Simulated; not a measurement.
# How many bands does the GW gap of HfSeS (2H monolayer (Janus)) need?

Aim: see how the G0W0 gap of HfSeS (2H monolayer (Janus)) on PBE moves with empty bands and screening cutoff, and what each rung costs.

Calculated with an electronic-structure code; G0W0 on PBE, plane waves, PAW.

## 1. Set-up

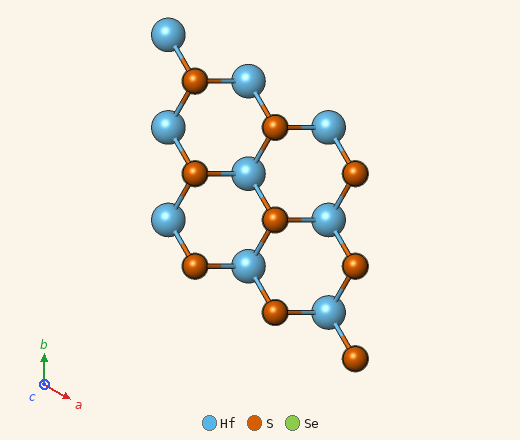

Start, viewed from above; hafnium blue, sulfur orange, selenium green. 3×3×1 cells are drawn.

The cell holds 3 atoms: 1 Hf, 1 S and 1 Se. Cell: a = 3.612 Å, b = 3.612 Å, c = 29.700 Å, α = 90.0°, β = 90.0°, γ = 120.0°. Vacuum lies along c.

Coordinates:

```cif
data_structure
_symmetry_space_group_name_H-M 'P 1'
_symmetry_Int_Tables_number 1
_cell_length_a 3.6118
_cell_length_b 3.6118
_cell_length_c 29.7000
_cell_angle_alpha 90.000
_cell_angle_beta 90.000
_cell_angle_gamma 120.000
_cell_volume 335.53
loop_
_atom_site_label
_atom_site_type_symbol
_atom_site_fract_x
_atom_site_fract_y
_atom_site_fract_z
_atom_site_occupancy
Hf1 Hf 0.33333 0.66667 0.50392 1
S2 S 0.66667 0.33333 0.55456 1
Se3 Se 0.66667 0.33333 0.44544 1
```

The structure was relaxed with PBE. The runs that relaxed it are not among those shown. Spin-orbit coupling is left out unless a step names it. The default PAW set here is soft_2. Its files were made with PBE. The Coulomb interaction is cut off across the vacuum.

## 2. 73 empty bands, screening to 21 eV

G0W0 replaces the xc potential by the self-energy, built once from these orbitals. Only a window of levels is corrected, while the sums run over the empty bands that the input names.

input.yaml reads:

```yaml
crystal:
  lattice:
    - [3.6118095784, 0.0, 0.0]
    - [-1.8059047892, 3.1279188485, 0.0]
    - [0.0, 0.0, 29.7]
  atoms:
    - { symbol: Hf, position: [0.3333333333, 0.6666666667, 0.5039189621] }
    - { symbol: S, position: [0.6666666667, 0.3333333333, 0.5545646135] }
    - { symbol: Se, position: [0.6666666667, 0.3333333333, 0.4454353865] }
  periodic: [true, true, false]
kpoints:
  mp_grid: { grid: [6, 6, 1] }
hamiltonian:
  xc: pbe
scf:
  occupations: { method: fixed }
gw:
  n_empty_bands: 73
  ecut_chi: 21.0
  qp_bands: [v2, c2]
  qp_kpoints: band_edges
  screening: { model: contour_deformation }
```

On the command line:

```bash
dft run input.yaml --threads 8 --pin off --max-ram 13824MiB --backend cpu --events-out ev --progress --plain --runs-dir out
```

Numbers of over 12 decimals in the logs are rounded to 6 here.

The program printed:

```text
Engine: dft, aarch64-unknown-linux-gnu
Pseudopotentials: kind: paw
Pseudopotential: Hf, paw, valence charge 26, recommended cutoff 420 eV (normal), Hf.paw
Pseudopotential: S, paw, valence charge 6, recommended cutoff 420 eV (normal), S.paw
Pseudopotential: Se, paw, valence charge 16, recommended cutoff 420 eV (normal), Se.paw
Functional definition: PBE
  parameter kappa = 0.804
  parameter beta = 0.066725
  exchange = pbe_x(kappa = kappa, mu = beta*pi^2/3)
  correlation = pbe_c(beta = beta)
Crystal: 3 atoms, lattice volume = 335.534 Å³
Basis set: ecut = 420 eV, 6435 PW (Γ)
Bands: 29, of which v1, the nominal top of the filled ones, is band 24 counted from 1 (23 counted from 0)
Symmetry: 6 space group operations
Space group: P3m1 (ITA 156), of the structure as read, at distance tolerance 6.9e-5 Å
k-points: 7 of 36 (time reversal used)
Non-local potential: Hf, projectors of the file, l = 0: 3, l = 1: 2, l = 2: 2, l = 3: 3
Non-local potential: S, projectors of the file, l = 0: 2, l = 1: 2, l = 2: 2
Non-local potential: Se, projectors of the file, l = 0: 2, l = 1: 2, l = 2: 3, l = 3: 1
PAW form: soft (Blöchl's): semilocal exchange-correlation on the pseudo side does not see the compensation charge
PAW one-centre angular grid: Hf, 590 points (default); XC on 64 Gauss nodes
PAW one-centre angular grid: S, 110 points (default); XC on 64 Gauss nodes
PAW one-centre angular grid: Se, 590 points (default); XC on 64 Gauss nodes
Initial density: superposition of atomic densities (neutral atoms: chi_scale 0, normalization atom), corrected by the library's trained network
Initial wavefunctions: pseudopotential atomic-orbital guess
Functional: x = pbe(κ = 0.804, μ = 0.219515), c = pbe(β = 0.066725)
SCF iter   1: F=—  HF=-22096.283075 eV  |F-HF|=—  |Δ(HF+E_count)|=         —  Δρ=1.83e-3  dr2=3.60e-2  ethr=1.77e-3  ⟨swp⟩=6.9  Hψ=905  notcnv=0  defer=19
preconditioner: auto → Resta (q_TF=auto, 1.973 Å⁻¹)  ε∞=1.9  [insulator: Δε(μ)=1.062 eV  Ē_g=11.851 eV  n_scr=18 (ndim 8)  ℏωp=11.1 eV  f_vac=0.773  ε∞_Penn≈1.9  vacuum switching on, ρ_ref=1.0e-2 e/Å³]
SCF iter   2: F=—  HF=-22096.299213 eV  |F-HF|=—  |Δ(HF+E_count)|=   1.61e-2  Δρ=2.06e-3  dr2=1.25e-1  ethr=7.50e-5  ⟨swp⟩=4.4  Hψ=554  notcnv=0  defer=21
SCF iter   3: F=—  HF=-22096.288679 eV  |F-HF|=—  |Δ(HF+E_count)|=   1.05e-2  Δρ=8.11e-4  dr2=3.57e-3  ethr=7.50e-5  ⟨swp⟩=3.9  Hψ=294  notcnv=0  defer=21
SCF iter   4: F=—  HF=-22096.290540 eV  |F-HF|=—  |Δ(HF+E_count)|=   1.86e-3  Δρ=4.24e-4  dr2=2.48e-3  ethr=7.44e-6  ⟨swp⟩=4.1  Hψ=445  notcnv=0  defer=21
SCF iter   5: F=—  HF=-22096.290193 eV  |F-HF|=—  |Δ(HF+E_count)|=   3.47e-4  Δρ=1.00e-4  dr2=5.10e-5  ethr=5.17e-6  ⟨swp⟩=2.1  Hψ=254  notcnv=0  defer=20
SCF iter   6: F=—  HF=-22096.290195 eV  |F-HF|=—  |Δ(HF+E_count)|=   2.42e-6  Δρ=5.50e-5  dr2=7.88e-6  ethr=1.06e-7  ⟨swp⟩=3.1  Hψ=455  notcnv=0  defer=20
SCF iter   7: F=—  HF=-22096.290203 eV  |F-HF|=—  |Δ(HF+E_count)|=   7.53e-6  Δρ=2.73e-5  dr2=3.00e-6  ethr=1.64e-8  ⟨swp⟩=3.1  Hψ=457  notcnv=0  defer=21
SCF iter   8: F=—  HF=-22096.290201 eV  |F-HF|=—  |Δ(HF+E_count)|=   1.12e-6  Δρ=7.13e-6  dr2=2.39e-7  ethr=6.25e-9  ⟨swp⟩=3.0  Hψ=432  notcnv=0  defer=20
SCF iter   9: F=-22096.290201 eV  HF=-22096.290201 eV  |F-HF|=6.40e-8  |Δ(HF+E_count)|=   4.13e-8  Δρ=3.39e-6  dr2=7.43e-8  ethr=2.08e-10  ⟨swp⟩=17.9  Hψ=1131  notcnv=0
SCF 1 converged in 9 iterations: F = -22096.290201 eV  dr2 = 7.43e-8
  greatest PAW one-centre occupation: 1.000 electrons in one spin orbital (limit 2), on the Se atom at site 2 (counted from 0), in its partial waves of l = 2
NSCF: frozen V_eff on 7 k-points
G₀W₀ screening: q 1/7
[... further progress lines ...]
SCF converged after 9 iterations
Free energy (F): -22096.290201 eV
Harris-Foulkes:  -22096.290201 eV  (|F-HF|=6.40e-8)
Internal energy: -22096.290201 eV  (E = F + TS)
E sigma→0 (E₀):  -22096.290201 eV
Fermi energy:    -6.583422 eV
--- Per-component energies (eV) ---
  E_band       = -1312.392500
  E_kinetic    = 646.080869
  E_local      = -120636.340117  (includes V_loc(G=0)·N_el)
  E_nonlocal   = -1811.718031
  E_hartree    = 59650.279232
  E_xc         = -500.795679
  E_vxc        = -451.011792  (∫ρ·V_xc dr)
  E_paw        = -9437.842944  (= ΣΔE_a)
  E_vpaw       = 1640.084629  (= ΣTr[D̂ρ^β])
  E_aug_tail   = -0.000572  (compensation charges beyond the density's cutoff)
  E_ewald      = 49994.047040
  E_smearing   = -0.000000  (= −TS)
  E_closure    = 0.000000  (closes the sum)
  Σ components = -22096.290201   (vs F -22096.290201, Δ=0.00e0)
--- Band table (eV; the first three rows and the last of 7) ---
  k-point 0: bands = [... 20 lower, -8.1648, -6.9621, -6.5834, -6.5834, -3.9806, -2.4678, -2.4678, -2.3294, ... 1 higher]
  k-point 1: bands = [... 20 lower, -8.0903, -7.6682, -6.8755, -6.6886, -4.5703, -2.6708, -2.5048, -2.2705, ... 1 higher]
  k-point 2: bands = [... 20 lower, -8.9345, -8.2384, -6.9845, -6.8511, -5.4883, -2.3700, -2.2664, -1.6840, ... 1 higher]
  k-point 6: bands = [... 20 lower, -9.1564, -8.9635, -8.1813, -7.0396, -4.7235, -3.2629, -1.2035, -1.0671, ... 1 higher]
--- G₀W₀: contour deformation, 7 samples at zero and on the imaginary axis and 2 off it, 36 q-points, 73 empty bands' worth ---
  eigenvalues of the whole cell's RPA ε∞ on this k-mesh (on a slab, of 1 + 4πα/V) = 1.1711, 3.1817, 3.1817; static W/v taken at q = 0 is 0.517519
  gw.qp_kpoints: band_edges: 7 of 7 stored k-points solved, in 1 pass; an edge of the gap read off the rows below is read off those points alone
  `?` marks the rows in doubt; gw_qp.tsv's column doubts and the gw_qp event give each row's grounds
    ik  band        ε_KS         Σx   Σc(E_QP)       V_xc       Z   E_QP_lin       E_QP  E_QP is
     0    23     -6.5834   -17.8530     1.9253   -16.0014  0.7221    -6.5100    -6.5097  root
     0    24     -6.5834   -17.8530     1.9253   -16.0014  0.7221    -6.5100    -6.5097  root
     0    25     -3.9806    -9.8695    -4.1028   -14.9804  0.6991    -2.8500    -2.9725  root ?
     0    26     -2.4678   -11.7827    -3.5532   -16.4919  0.7414    -1.0850    -1.3118  root ?
     1    23     -6.8755   -17.6428     2.0266   -15.6467  0.7152    -6.8451    -6.8450  root
     1    24     -6.6886   -17.3434     2.4676   -14.7002  0.7148    -6.8661    -6.8641  root
     1    25     -4.5703   -10.1099    -3.9011   -15.0069  0.7034    -3.4522    -3.5744  root ?
     1    26     -2.6708   -10.5338    -3.6591   -15.2897  0.7300    -1.4269    -1.5740  root ?
     2    23     -6.9845   -17.7134     2.2392   -15.4391  0.7133    -7.0197    -7.0196  root
     2    24     -6.8511   -17.5672     2.5634   -14.8382  0.7071    -7.0184    -7.0166  root
     2    25     -5.4883    -9.4427    -3.4940   -13.8459  0.7289    -4.4799    -4.5790  root
     2    26     -2.3700   -11.4868    -3.8403   -17.2322  0.7123    -0.9427    -0.4649  root ?
     3    23     -6.9178   -17.8213     2.3371   -15.4242  0.7159    -6.9780    -6.9778  root
     3    24     -6.8924   -17.8016     2.5986   -15.0611  0.7049    -7.0356    -7.0343  root
     3    25     -5.5680    -9.3343    -3.2063   -13.3814  0.7302    -4.6558    -4.7273  root
     3    26     -2.0471   -11.9956    -4.2679   -18.2121  0.6974    -0.5675    -0.0985  root ?
     4    23     -7.4093   -17.3610     2.3882   -14.8750  0.6960    -7.5079    -7.5071  root
     4    24     -6.6287   -17.6430     2.4648   -15.0475  0.7149    -6.7604    -6.7594  root
     4    25     -5.1888   -10.0301    -3.6629   -14.6686  0.7225    -4.0948    -4.2132  root ?
     4    26     -2.7450   -10.2540    -3.9935   -15.3554  0.7312    -1.4762    -1.6372  root ?
     5    23     -7.8134   -16.9770     2.5422   -14.2968  0.6701    -7.9519    -7.9515  root
     5    24     -6.8829   -17.8937     2.5988   -15.1649  0.7054    -7.0140    -7.0129  root
     5    25     -5.2390    -9.9879    -3.5063   -14.4347  0.7244    -4.1965    -4.2986  root ?
     5    26     -2.4416   -10.8197    -4.0489   -16.7661  0.7240    -1.0351    -0.5441  root ?
     6    23     -8.1813   -17.4238     3.0223   -14.2003  0.6708    -8.3815    -8.3825  root
     6    24     -7.0396   -18.1124     2.6659   -15.3321  0.6990    -7.1550    -7.1541  root
     6    25     -4.7235   -10.1860    -3.9062   -15.0614  0.7093    -3.6227    -3.7543  root ?
     6    26     -3.2629   -10.0416    -4.6644   -15.8828  0.7906    -1.8140    -2.0861  root ?
```

Wall time 13 s (8 threads of Arm Neoverse V1, shared host); peak memory 1.3 GiB; 92 s of CPU time.

The column dr2 measures how far the density is from self-consistency, as an energy; F and HF (Harris–Foulkes) agree once it is small.

This step gave:

```
bands summed                                 : 97
plane waves in the screening matrix          : 89
q-points in the mesh                         : 36
G0W0 gap on the mesh                         : 1.782 eV
k of the valence top                         : 0, 0, 0
k of the conduction bottom                   : 0, -0.5, 0
starting gap on the mesh                     : 1.015 eV
Z at the valence top                         : 0.7221
Z at the conduction bottom                   : 0.7302
least direct G0W0 gap on the computed points : 2.251 eV
```

The gap on the mesh goes from 1.02 eV to 1.78 eV, a correction of +0.77 eV. Between the two edge states, bare exchange in place of the xc potential would open the gap by 5.90 eV, and correlation takes back 5.13 eV.

## 3. 207 empty bands, screening to 42 eV

Another rung: the empty bands reach about as high as the screening cutoff, so the two stay in balance.

Changes to input.yaml since step 2:

```diff
@@ -17,4 +17,4 @@
 gw:
-  n_empty_bands: 73
-  ecut_chi: 21.0
+  n_empty_bands: 207
+  ecut_chi: 42.0
   qp_bands: [v2, c2]
```

The program printed:

```text
[...]
Crystal: 3 atoms, lattice volume = 335.534 Å³
Basis set: ecut = 420 eV, 6435 PW (Γ)
Bands: 29, of which v1, the nominal top of the filled ones, is band 24 counted from 1 (23 counted from 0)
Symmetry: 6 space group operations
[...]
k-points: 7 of 36 (time reversal used)
[...]
SCF iter   1: F=—  HF=-22096.283075 eV  |F-HF|=—  |Δ(HF+E_count)|=         —  Δρ=1.83e-3  dr2=3.60e-2  ethr=1.77e-3  ⟨swp⟩=6.9  Hψ=905  notcnv=0  defer=19
[...]
SCF iter   9: F=-22096.290201 eV  HF=-22096.290201 eV  |F-HF|=6.40e-8  |Δ(HF+E_count)|=   4.13e-8  Δρ=3.39e-6  dr2=7.43e-8  ethr=2.08e-10  ⟨swp⟩=17.9  Hψ=1131  notcnv=0
SCF 1 converged in 9 iterations: F = -22096.290201 eV  dr2 = 7.43e-8
[...]
NSCF: frozen V_eff on 7 k-points
G₀W₀ screening: q 1/7
[... further progress lines ...]
SCF converged after 9 iterations
Free energy (F): -22096.290201 eV
[...]
Internal energy: -22096.290201 eV  (E = F + TS)
E sigma→0 (E₀):  -22096.290201 eV
Fermi energy:    -6.583422 eV
[...]
--- Band table (eV; the first three rows and the last of 7) ---
  k-point 0: bands = [... 20 lower, -8.1648, -6.9621, -6.5834, -6.5834, -3.9806, -2.4678, -2.4678, -2.3294, ... 1 higher]
  k-point 1: bands = [... 20 lower, -8.0903, -7.6682, -6.8755, -6.6886, -4.5703, -2.6708, -2.5048, -2.2705, ... 1 higher]
  k-point 2: bands = [... 20 lower, -8.9345, -8.2384, -6.9845, -6.8511, -5.4883, -2.3700, -2.2664, -1.6840, ... 1 higher]
  k-point 6: bands = [... 20 lower, -9.1564, -8.9635, -8.1813, -7.0396, -4.7235, -3.2629, -1.2035, -1.0671, ... 1 higher]
[...]
bands read: the sum over 231 bands ends inside a degenerate multiplet in 1 slot, whose members it reads at an even weight; the widest, k=0: bands 231 to 232 (counted from 1) at 1/2 each
[...]
0    23     -6.5834   -17.8530     1.6487   -16.0014  0.7110    -6.7887    -6.7863  root
     0    24     -6.5834   -17.8530     1.6487   -16.0014  0.7110    -6.7887    -6.7863  root
     0    25     -3.9806    -9.8695    -4.3595   -14.9804  0.6913    -3.1835    -3.2292  root
     0    26     -2.4678   -11.7827    -3.8143   -16.4919  0.7309    -1.4649    -1.5730  root ?
     1    23     -6.8755   -17.6428     1.7527   -15.6467  0.7045    -7.1228    -7.1189  root
     1    24     -6.6886   -17.3434     2.2589   -14.7002  0.7046    -7.0833    -7.0729  root
     1    25     -4.5703   -10.1099    -4.1675   -15.0069  0.6932    -3.7872    -3.8408  root
     1    26     -2.6708   -10.5338    -3.9172   -15.2897  0.7214    -1.7651    -1.8321  root
     2    23     -6.9845   -17.7134     1.9803   -15.4391  0.7022    -7.2845    -7.2784  root
[...]
2    26     -2.3700   -11.4868    -4.8286   -17.2322  0.7049    -1.3454    -1.4533  root ?
[...]
3    26     -2.0471   -11.9956    -5.2804   -18.2121  0.6890    -0.9911    -1.1110  root ?
[...]
5    26     -2.4416   -10.8197    -5.0704   -16.7661  0.7180    -1.4553    -1.5657  root ?
     6    23     -8.1813   -17.4238     2.8038   -14.2003  0.6561    -8.5845    -8.6010  root
     6    24     -7.0396   -18.1124     2.4473   -15.3321  0.6890    -7.3812    -7.3727  root
     6    25     -4.7235   -10.1860    -4.1617   -15.0614  0.6980    -3.9566    -4.0098  root
     6    26     -3.2629   -10.0416    -4.9705   -15.8828  0.7648    -2.2978    -2.3921  root
```

Run time: 39 s. Hardware: 8 threads; peak memory 3.1 GiB; 4.8 min of CPU time.

Numbers from this step:

```
bands summed                                 : 231
plane waves in the screening matrix          : 181
q-points in the mesh                         : 36
G0W0 gap on the mesh                         : 1.802 eV
k of the valence top                         : 0, 0, 0
k of the conduction bottom                   : 0, -0.5, 0
starting gap on the mesh                     : 1.015 eV
Z at the valence top                         : 0.7110
Z at the conduction bottom                   : 0.7205
least direct G0W0 gap on the computed points : 2.242 eV
```

Against the run with 6×6×1 mesh, 73 empty bands, screening to 21 eV, the gap moves by +0.02 eV.

## 4. 446 empty bands, screening to 70 eV

Changes to input.yaml since step 3:

```diff
@@ -16,5 +16,6 @@
   occupations: { method: fixed }
+  convergence: { dr2_threshold: 1.0e-10 }
 gw:
-  n_empty_bands: 207
-  ecut_chi: 42.0
+  n_empty_bands: 446
+  ecut_chi: 70.0
   qp_bands: [v2, c2]
```

The program printed:

```text
[...]
Crystal: 3 atoms, lattice volume = 335.534 Å³
Basis set: ecut = 420 eV, 6435 PW (Γ)
Bands: 29, of which v1, the nominal top of the filled ones, is band 24 counted from 1 (23 counted from 0)
Symmetry: 6 space group operations
[...]
k-points: 7 of 36 (time reversal used)
[...]
1    26     -2.6706   -10.5337    -4.0938   -15.2896  0.7172    -1.9711    -2.0084  root
[...]
6    23     -8.1812   -17.4238     2.6239   -14.2003  0.6500    -8.7591    -8.7809  root
     6    24     -7.0394   -18.1125     2.2396   -15.3321  0.6832    -7.6063    -7.5803  root
     6    25     -4.7232   -10.1859    -4.3187   -15.0613  0.6935    -4.1371    -4.1664  root
     6    26     -3.2627   -10.0416    -5.1583   -15.8828  0.7632    -2.5261    -2.5797  root
[key lines of the parts left out:]
SCF converged after 13 iterations
Free energy (F): -22096.290201 eV
Fermi energy:    -6.583236 eV
```

The job ended after 2.7 min (8 threads; peak memory 7.3 GiB).

This step gave:

* bands summed: 470
* plane waves in the screening matrix: 479
* G0W0 gap on the mesh: 1.895 eV
* k of the valence top: 0, 0, 0
* k of the conduction bottom: 0, -0.5, 0
* starting gap on the mesh: 1.015 eV
* least direct G0W0 gap on the computed points: 2.318 eV

Against the run with 6×6×1 mesh, 207 empty bands, screening to 42 eV, the gap moves by +0.09 eV.

## 5. 819 empty bands, screening to 105 eV

Changes to input.yaml since step 4:

```diff
@@ -16,6 +16,5 @@
   occupations: { method: fixed }
-  convergence: { dr2_threshold: 1.0e-10 }
 gw:
-  n_empty_bands: 446
-  ecut_chi: 70.0
+  n_empty_bands: 819
+  ecut_chi: 105.0
   qp_bands: [v2, c2]
```

The program printed:

```text
[...]
Crystal: 3 atoms, lattice volume = 335.534 Å³
Basis set: ecut = 420 eV, 6435 PW (Γ)
Bands: 29, of which v1, the nominal top of the filled ones, is band 24 counted from 1 (23 counted from 0)
Symmetry: 6 space group operations
[...]
k-points: 7 of 36 (time reversal used)
[...]
1    26     -2.6708   -10.5338    -4.2161   -15.2897  0.7158    -2.1069    -2.1310  root
[...]
6    23     -8.1813   -17.4238     2.4901   -14.2003  0.6463    -8.8956    -8.9147  root
     6    24     -7.0396   -18.1124     2.0896   -15.3321  0.6808    -7.7785    -7.7304  root
     6    25     -4.7235   -10.1860    -4.4282   -15.0614  0.6912    -4.2574    -4.2763  root
     6    26     -3.2629   -10.0416    -5.2650   -15.8828  0.7683    -2.6416    -2.6867  root
[key lines of the parts left out:]
SCF converged after 9 iterations
Free energy (F): -22096.290201 eV
Fermi energy:    -6.583422 eV
```

It took 13 min on 8 threads; peak memory 11 GiB; 1.6 h of CPU time.

Numbers from this step:

| Property | Result |
| --- | --- |
| bands summed | 843 |
| plane waves in the screening matrix | 727 |
| G0W0 gap on the mesh | 1.971 eV |
| k of the valence top | 0, 0, 0 |
| k of the conduction bottom | 0, -0.5, 0 |
| starting gap on the mesh | 1.015 eV |
| least direct G0W0 gap on the computed points | 2.384 eV |

Against the run with 6×6×1 mesh, 446 empty bands, screening to 70 eV, the gap moves by +0.08 eV.

(Continued in part 2 of 2.)

[Paths, hosts, dates, memory and timing lines, banners, echoed tables and standing remarks are left out of the program output.]

[Logs are printed without paths, hosts, clocks, repeated set-up lines and the standing remarks that a program may print on its own settings, such as how far it seeks lower states.]

[Runs of the session that timed out or met a known fault of the program may be left out.]

[Cells called generated may have been cut or substituted from an entry of the Crystallography Open Database or the Materials Project.]

[Hosts, paths, dates, database ids (printed as entryN), source tags and the programs' standing remarks are cut or masked in the printed files.]
